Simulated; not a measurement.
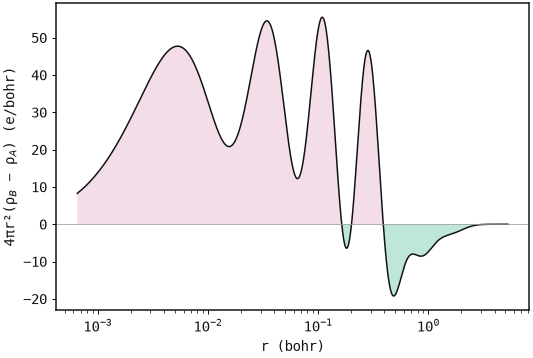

Two nuclei with the same 67 electrons, [Xe] 4f11 6s2 (4f5/2: 6, 4f7/2: 5), were computed: Ir¹⁰⁺; U²⁵⁺. All numbers are computed, not measured: Dirac Kohn-Sham, BLYP, spin-unpolarised, spherical densities, point nucleus (the in-house radial solver).

The plot shows the radial density of run B less that of run A; on the logarithmic r axis, areas aren't charges.

Which run is A and which is B? Where does the charge move?

Answer. A is Ir¹⁰⁺; B is U²⁵⁺. B holds 11 electrons more than A where the difference is positive (most at r = 0.11 bohr) and 11 electrons fewer where it is negative (most at r = 0.49 bohr), with no net change. The larger nuclear charge draws every shell in.

Cost: two timed runs behind this needed 0.25 s of wall time each, on one thread (processor not recorded).
